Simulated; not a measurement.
**Run report: C$_{2}$H$_{6}$AlF (charge +1), geometry relaxation**

The run: geometry relaxation of C$_{2}$H$_{6}$AlF, charge +1, multiplicity 2. Method and program: HF/STO-3G, UHF.

The geometry was optimised with HF/STO-3G. Figures and captions count atoms from 1; the log counts them from 0 in places.

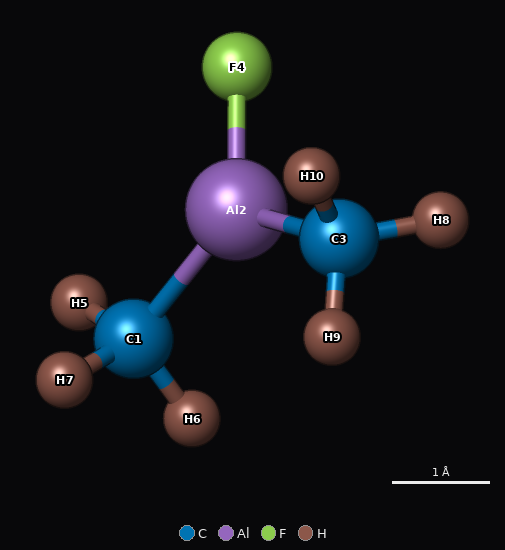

**Figure 1.** The input geometry (ball-and-stick view, seen at an oblique angle; atoms are numbered from 1 in the order of the input). Sticks mark near contacts. Bond lengths as drawn: Al–C 1.89 Å, Al–F 1.61 Å and C–H 1.08 Å.

### Input file
```yaml
crystal:
  periodic: [false, false, false]
  atoms:
    - {symbol: C, position_ang: [-0.542753, 1.359014, -0.821837]}
    - {symbol: Al, position_ang: [-0.299858, -0.463599, -0.377159]}
    - {symbol: C, position_ang: [0.764003, -1.057233, 1.070459]}
    - {symbol: F, position_ang: [-1.037644, -1.573401, -1.275489]}
    - {symbol: H, position_ang: [-1.153900, 1.495624, -1.704393]}
    - {symbol: H, position_ang: [-1.021086, 1.906755, -0.019290]}
    - {symbol: H, position_ang: [0.400608, 1.856154, -1.010474]}
    - {symbol: H, position_ang: [0.185142, -1.625328, 1.788205]}
    - {symbol: H, position_ang: [1.224069, -0.241496, 1.612263]}
    - {symbol: H, position_ang: [1.564618, -1.707891, 0.740915]}
basis:
  gaussian:
    orbitals: STO-3G
relax: {}
magnetization:
  spin_polarized: true
  initial_magnetization: 1
total_charge: 1
hamiltonian:
  xc: hf
```

Run as:
```bash
dft run input.yaml --threads 1 --pin off --max-ram 3480MiB --events-out events.jsonl --progress --plain --runs-dir runs
```

### The program's output
```
The last accepted step is kept in runs//last_step.txt (removed where the run ends without a failure and the disk answers)
Functional definition: HF
  name "HF"
  exchange = exact_x
  correlation = 0
416 factors; integrals over basis functions are off by at most 1.2e-5 eV
mean field evaluation 1: about -11293.4661 eV, gradient 1.9e1 eV
mean field evaluation 2: about -11293.5145 eV, gradient 1.8e1 eV
mean field evaluation 4: about -11297.0036 eV, gradient 1.9e0 eV
mean field evaluation 8: about -11297.0666 eV, gradient 6.4e-3 eV
mean field evaluation 16: about -11296.6897 eV, gradient 2.3e0 eV
mean field evaluation 32: about -11296.1728 eV, gradient 3.3e0 eV
mean field evaluation 64: about -11297.3028 eV, gradient 3.7e0 eV
mean field evaluation 96: about -11297.2234 eV, gradient 5.6e-1 eV
mean field evaluation 128: about -11297.0820 eV, gradient 1.3e0 eV
mean field evaluation 160: about -11296.2198 eV, gradient 3.1e-1 eV
mean field -11297.56596787 eV, -415.1778915539 hartree, gradient 9.5e-6 eV, S^2 0.754934; 4 other end points of the search recorded, 0 dependent functions left out
the calculation of the forces begins
reference -11297.56596787 eV, -415.1778915539 hartree; 20, 19 occupied and 10, 11 virtual orbitals, 416 factors
relax step   1: F+E_penalty+E_count = -11297.56596787 eV  Δ(F+E_penalty+E_count) = +0.000e0 eV  max|allowed force component| = 5.870e0 eV/Å  Δτ_max = 0.0000 Å  (309 SCF iters, accepted)
these checks for a lower state are left out or cut short: starts, cluster_reference, orbital_swaps, neighbouring_geometries, increment
416 factors; integrals over basis functions are off by at most 1.1e-5 eV
mean field evaluation 192: about -11298.2391 eV, gradient 1.6e-5 eV
mean field -11298.23907989 eV, -415.2026279645 hartree, gradient 1.6e-5 eV, S^2 0.751947; 1 other end points of the search recorded, 0 dependent functions left out
the calculation of the forces begins
reference -11298.23907989 eV, -415.2026279645 hartree; 20, 19 occupied and 10, 11 virtual orbitals, 416 factors
relax step   2: F+E_penalty+E_count = -11298.23907989 eV  Δ(F+E_penalty+E_count) = -6.731e-1 eV  max|allowed force component| = 3.432e0 eV/Å  Δτ_max = 0.1680 Å  (56 SCF iters, accepted)
these checks for a lower state are left out or cut short: starts, cluster_reference, orbital_swaps, neighbouring_geometries, increment
416 factors; integrals over basis functions are off by at most 1.1e-5 eV
mean field -11298.75058981 eV, -415.2214256074 hartree, gradient 3.0e-7 eV, S^2 0.751039; 0 other end points of the search recorded, 0 dependent functions left out
the calculation of the forces begins
reference -11298.75058981 eV, -415.2214256074 hartree; 20, 19 occupied and 10, 11 virtual orbitals, 416 factors
relax step   3: F+E_penalty+E_count = -11298.75058981 eV  Δ(F+E_penalty+E_count) = -5.115e-1 eV  max|allowed force component| = 8.147e-1 eV/Å  Δτ_max = 0.1975 Å  (69 SCF iters, accepted)
these checks for a lower state are left out or cut short: starts, cluster_reference, orbital_swaps, neighbouring_geometries, increment
416 factors; integrals over basis functions are off by at most 1.5e-5 eV
mean field evaluation 224: about -11298.8216 eV, gradient 1.4e-6 eV
mean field -11298.82163985 eV, -415.2240366480 hartree, gradient 1.4e-6 eV, S^2 0.750928; 0 other end points of the search recorded, 0 dependent functions left out
the calculation of the forces begins
reference -11298.82163985 eV, -415.2240366480 hartree; 20, 19 occupied and 10, 11 virtual orbitals, 416 factors
relax step   4: F+E_penalty+E_count = -11298.82163985 eV  Δ(F+E_penalty+E_count) = -7.105e-2 eV  max|allowed force component| = 9.154e-1 eV/Å  Δτ_max = 0.1969 Å  (65 SCF iters, accepted)
these checks for a lower state are left out or cut short: starts, cluster_reference, orbital_swaps, neighbouring_geometries, increment
417 factors; integrals over basis functions are off by at most 1.0e-5 eV
mean field -11298.83918514 eV, -415.2246814256 hartree, gradient 3.7e-7 eV, S^2 0.750937; 0 other end points of the search recorded, 0 dependent functions left out
the calculation of the forces begins
reference -11298.83918514 eV, -415.2246814256 hartree; 20, 19 occupied and 10, 11 virtual orbitals, 417 factors
relax step   5: F+E_penalty+E_count = -11298.83918514 eV  Δ(F+E_penalty+E_count) = -1.755e-2 eV  max|allowed force component| = 5.860e-2 eV/Å  Δτ_max = 0.0334 Å  (81 SCF iters, accepted)
these checks for a lower state are left out or cut short: starts, cluster_reference, orbital_swaps, neighbouring_geometries, increment
417 factors; integrals over basis functions are off by at most 1.0e-5 eV
mean field -11298.83962669 eV, -415.2246976524 hartree, gradient 3.3e-7 eV, S^2 0.750939; 0 other end points of the search recorded, 0 dependent functions left out
the calculation of the forces begins
reference -11298.83962669 eV, -415.2246976524 hartree; 20, 19 occupied and 10, 11 virtual orbitals, 417 factors
relax step   6: F+E_penalty+E_count = -11298.83962669 eV  Δ(F+E_penalty+E_count) = -4.416e-4 eV  max|allowed force component| = 3.061e-2 eV/Å  Δτ_max = 0.0071 Å  (70 SCF iters, accepted)
these checks for a lower state are left out or cut short: starts, cluster_reference, orbital_swaps, neighbouring_geometries, increment
417 factors; integrals over basis functions are off by at most 1.0e-5 eV
mean field evaluation 256: about -11298.7897 eV, gradient 2.2e-1 eV
mean field -11298.83968412 eV, -415.2246997628 hartree, gradient 2.4e-6 eV, S^2 0.750939; 0 other end points of the search recorded, 0 dependent functions left out
the calculation of the forces begins
reference -11298.83968412 eV, -415.2246997628 hartree; 20, 19 occupied and 10, 11 virtual orbitals, 417 factors
relax step   7: F+E_penalty+E_count = -11298.83968412 eV  Δ(F+E_penalty+E_count) = -5.743e-5 eV  max|allowed force component| = 7.750e-3 eV/Å  Δτ_max = 0.0082 Å  (53 SCF iters, accepted)
417 factors; integrals over basis functions are off by at most 1.0e-5 eV
mean field evaluation 288: about -11298.8210 eV, gradient 1.1e0 eV
mean field evaluation 320: about -11298.3890 eV, gradient 1.1e0 eV
mean field evaluation 352: about -11298.7240 eV, gradient 2.3e-1 eV
```

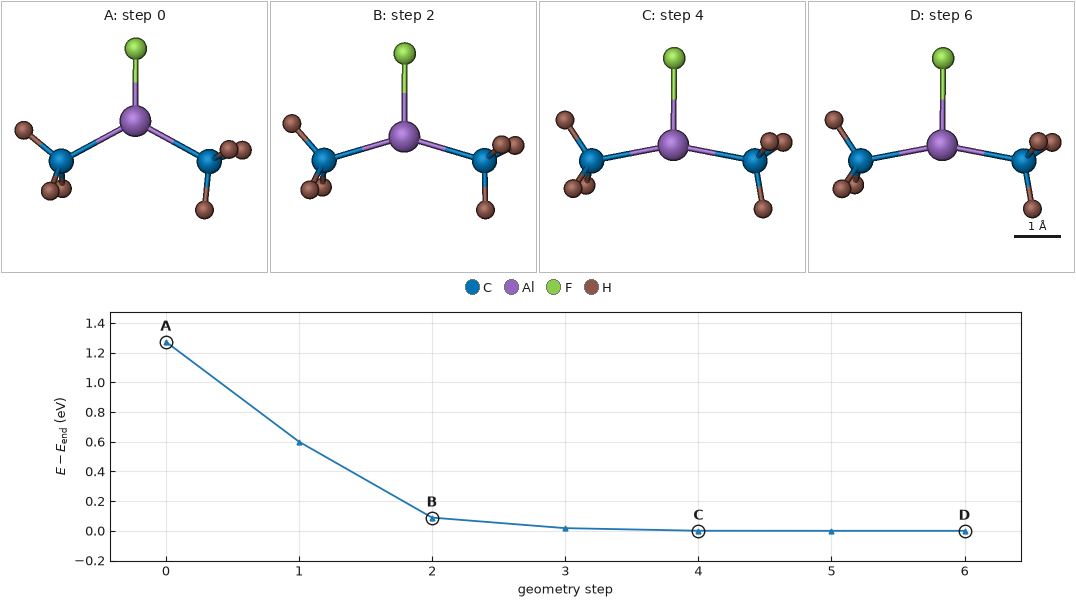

**Figure 2.** Frames of the relaxation (ball-and-stick view, seen at a tilt) above the curves, on which the letters mark them (the first geometry is step 0 here and step 1 in the log).

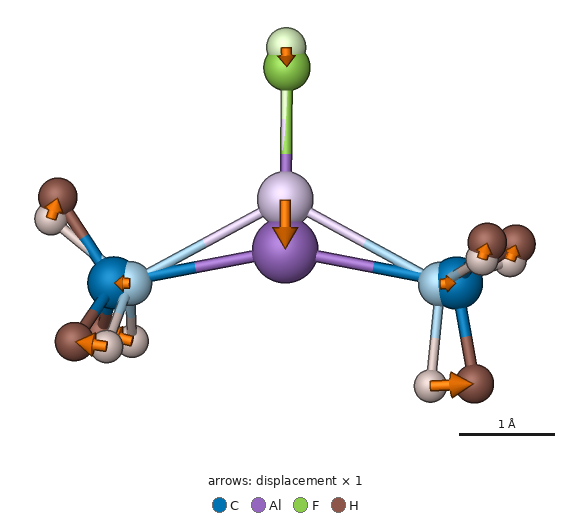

**Figure 3.** Start (faint) and end (solid) with the displacements as orange arrows, at true length (ball-and-stick view, seen at a tilt). The two geometries are laid on each other by the best rigid fit. The energy falls by 1.274 eV in 6 geometry steps. The largest force component goes from 5.9 to 0.0077 eV/Å. The atom that moves furthest after the best rigid fit is Al2 (0.54 Å). By element the largest moves are Al 0.54 Å, H 0.47 Å, F 0.22 Å, C 0.17 Å. Distances before and after: Al2–F4 1.607 → 1.929 Å, Al2–C3 1.892 → 1.872 Å. Among the angles that change: C1–Al2–C3 123.7° → 158.6°, C3–Al2–F4 118.0° → 100.3°, C1–Al2–F4 118.4° → 101.1°. (Atoms are counted from 1 in the order of the input.)

```
mean field -11298.83968412 eV, -415.2246997628 hartree, gradient 3.4e-6 eV, S^2 0.750939; 3 other end points of the search recorded, 0 dependent functions left out
the calculation of the forces begins
reference -11298.83968412 eV, -415.2246997628 hartree; 20, 19 occupied and 10, 11 virtual orbitals, 417 factors
Total energy: -11298.83968412 eV, -415.2246997628 hartree
Atom 0 at    -0.611370     1.478447    -0.922430 Å, force    -0.002120     0.007749    -0.002099 eV/Å
Atom 1 at    -0.052924    -0.094968    -0.074787 Å, force    -0.000663    -0.000527    -0.001258 eV/Å
Atom 2 at     0.828026    -1.190812     1.160714 Å, force     0.004154    -0.006787     0.006410 eV/Å
Atom 3 at    -0.949151    -1.429118    -1.142140 Å, force    -0.001225     0.000306    -0.000431 eV/Å
Atom 4 at    -1.216325     1.283831    -1.799447 Å, force     0.001911    -0.003395     0.001609 eV/Å
Atom 5 at    -1.197426     2.091236    -0.247481 Å, force     0.001095    -0.001611    -0.001091 eV/Å
Atom 6 at     0.241031     2.070065    -1.234754 Å, force    -0.000848    -0.001055     0.001489 eV/Å
Atom 7 at     0.126351    -1.789237     1.730375 Å, force     0.001117     0.002518    -0.002825 eV/Å
Atom 8 at     1.400799    -0.600204     1.864342 Å, force    -0.001071    -0.000103    -0.002136 eV/Å
Atom 9 at     1.514188    -1.870642     0.668809 Å, force    -0.002349     0.002906     0.000332 eV/Å
Dipole moment:    -0.068689    -0.100816    -0.082361 e Å
```

### Trajectory as extended XYZ (Å, eV, eV/Å), 7 frames, from step=1 to step=7
```
10
Properties=species:S:1:pos:R:3:forces:R:3 step=1 energy=-11297.56597
C    -0.5428    1.3590   -0.8218   -0.6874  -0.2107  -0.8895
Al   -0.2999   -0.4636   -0.3772    3.9061   5.8701   4.7549
C     0.7640   -1.0572    1.0705   -0.2097  -1.1376  -0.1977
F    -1.0376   -1.5734   -1.2755   -2.9005  -4.3666  -3.5308
H    -1.1539    1.4956   -1.7044   -0.0479   0.1383  -0.0775
H    -1.0211    1.9068   -0.0193   -0.0377  -0.2495   0.1969
H     0.4006    1.8562   -1.0105    0.1920  -0.2786   0.0444
H     0.1851   -1.6253    1.7882   -0.0739  -0.0343   0.0514
H     1.2241   -0.2415    1.6123   -0.2090   0.3122  -0.2999
H     1.5646   -1.7079    0.7409    0.0679  -0.0432  -0.0523
10
Properties=species:S:1:pos:R:3:forces:R:3 step=2 energy=-11298.23908
C    -0.5875    1.4085   -0.8842   -0.0591  -0.6509  -0.0311
Al   -0.2224   -0.3481   -0.2830    2.2731   3.4318   2.7680
C     0.7883   -1.1384    1.1083   -0.3901  -0.0660  -0.5105
F    -0.9947   -1.5097   -1.2236   -1.9198  -2.8846  -2.3384
H    -1.2036    1.5130   -1.7708    0.0610  -0.1521   0.0927
H    -1.0704    1.9400   -0.0721    0.0257   0.1289  -0.0664
H     0.3651    1.8889   -1.0749   -0.0654   0.1453  -0.0088
H     0.1860   -1.7052    1.8108    0.0096   0.0798  -0.0649
H     1.2413   -0.3123    1.6406    0.1250  -0.1166   0.1740
H     1.5810   -1.7882    0.7521   -0.0599   0.0844  -0.0145
10
Properties=species:S:1:pos:R:3:forces:R:3 step=3 energy=-11298.75059
C    -0.6041    1.4473   -0.9087   -0.0035  -0.1218  -0.0374
Al   -0.1392   -0.2242   -0.1813    0.5616   0.8147   0.6854
C     0.8103   -1.1711    1.1398    0.0193   0.3301  -0.0022
F    -0.9873   -1.4988   -1.2152   -0.3937  -0.5929  -0.4798
H    -1.2317    1.4083   -1.8003    0.2405  -0.0092   0.3387
H    -1.1175    2.0323   -0.1494   -0.0352  -0.0609  -0.1865
H     0.3077    1.9899   -1.1497   -0.1986  -0.0689  -0.0915
H     0.1599   -1.7571    1.7823    0.0570   0.0648  -0.0687
H     1.3284   -0.4385    1.7651   -0.1694  -0.4318  -0.1918
H     1.5566   -1.8394    0.7206   -0.0780   0.0760   0.0337
10
Properties=species:S:1:pos:R:3:forces:R:3 step=4 energy=-11298.82164
C    -0.6090    1.4807   -0.9193   -0.2979   0.0765  -0.3117
Al   -0.0543   -0.0958   -0.0798   -0.1375  -0.2520  -0.1566
C     0.8276   -1.1824    1.1613   -0.1893  -0.9154  -0.1855
F    -0.9552   -1.4626   -1.1590    0.1343   0.2211   0.1596
H    -1.2257    1.3197   -1.7994    0.1026  -0.1799   0.1482
H    -1.1934    2.0925   -0.2420    0.1101   0.0367   0.0724
H     0.2426    2.0644   -1.2427    0.0942   0.0841   0.1016
H     0.1345   -1.7943    1.7412    0.1075   0.2647  -0.2125
H     1.3926   -0.5992    1.8591    0.2892   0.3826   0.3521
H     1.5235   -1.8744    0.6839   -0.2131   0.2817   0.0325
10
Properties=species:S:1:pos:R:3:forces:R:3 step=5 energy=-11298.83919
C    -0.6123    1.4789   -0.9226    0.0125  -0.0084   0.0167
Al   -0.0527   -0.0952   -0.0760   -0.0287  -0.0484  -0.0322
C     0.8267   -1.1917    1.1608   -0.0006   0.0479  -0.0062
F    -0.9431   -1.4349   -1.1471    0.0094   0.0236   0.0112
H    -1.2250    1.2864   -1.7959    0.0301   0.0176   0.0418
H    -1.1887    2.0932   -0.2400   -0.0001  -0.0027  -0.0368
H     0.2433    2.0650   -1.2383   -0.0345  -0.0001  -0.0129
H     0.1238   -1.7898    1.7301    0.0263   0.0131  -0.0042
H     1.3954   -0.5930    1.8621   -0.0037  -0.0586  -0.0004
H     1.5156   -1.8702    0.6701   -0.0106   0.0160   0.0231
10
Properties=species:S:1:pos:R:3:forces:R:3 step=6 energy=-11298.83963
C    -0.6120    1.4791   -0.9223    0.0098  -0.0143   0.0114
Al   -0.0536   -0.0963   -0.0764    0.0023  -0.0036   0.0039
C     0.8274   -1.1911    1.1615   -0.0020   0.0306  -0.0056
F    -0.9445   -1.4322   -1.1480    0.0044   0.0100   0.0059
H    -1.2231    1.2859   -1.7954    0.0006  -0.0008   0.0001
H    -1.1912    2.0942   -0.2436   -0.0010  -0.0014  -0.0037
H     0.2410    2.0671   -1.2399   -0.0044  -0.0020  -0.0008
H     0.1256   -1.7894    1.7308   -0.0040  -0.0047   0.0023
H     1.3986   -0.5986    1.8653   -0.0084  -0.0088  -0.0104
H     1.5150   -1.8702    0.6711    0.0029  -0.0050  -0.0032
10
Properties=species:S:1:pos:R:3:forces:R:3 step=7 energy=-11298.83968
C    -0.6114    1.4784   -0.9224   -0.0021   0.0077  -0.0021
Al   -0.0529   -0.0950   -0.0748   -0.0007  -0.0005  -0.0013
C     0.8280   -1.1908    1.1607    0.0042  -0.0068   0.0064
F    -0.9492   -1.4291   -1.1421   -0.0012   0.0003  -0.0004
H    -1.2163    1.2838   -1.7994    0.0019  -0.0034   0.0016
H    -1.1974    2.0912   -0.2475    0.0011  -0.0016  -0.0011
H     0.2410    2.0701   -1.2348   -0.0008  -0.0011   0.0015
H     0.1264   -1.7892    1.7304    0.0011   0.0025  -0.0028
H     1.4008   -0.6002    1.8643   -0.0011  -0.0001  -0.0021
H     1.5142   -1.8706    0.6688   -0.0023   0.0029   0.0003
```

### Summary

- outcome: converged
- total energy: −415.224700 hartree
- basis functions: 30
- largest force: 0.010 eV/Å
- ⟨S²⟩: 0.751
- SCF solution under orbital rotations: stable
- hardware: 1 thread of Arm Neoverse V2, 24 GiB of memory available, shared host
- wall time: 6.3 s
- peak memory: 0.1 GiB
